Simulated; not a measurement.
# What passes: O₂ in line between two Os chains

The transmission of O₂ in line between two Os chains, at zero bias (PBE). The grey steps count the channels that the perfect lead has open at each energy, the most that could pass. The atoms stand where they were built, without relaxation. Spin–orbit coupling is left out. Both spins are treated alike.

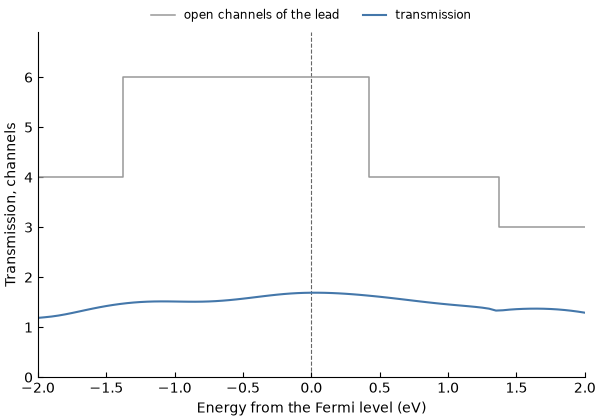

At the Fermi level the lead offers six channels for each spin, of which 1.69 get through. That makes a conductance of 1.69 G₀ (G₀ = 2e²/h). The leads are straight, evenly spaced chains, which a free chain of such atoms needn't be.

Values given without a source come from calculations.

Measured cost: 20 min on 2 threads of Intel Xeon 6975P-C (Granite Rapids), shared host (SCF and transmission, PBE, Os7O, 16 atoms, k-mesh 1×1×3, cutoff 420 eV).
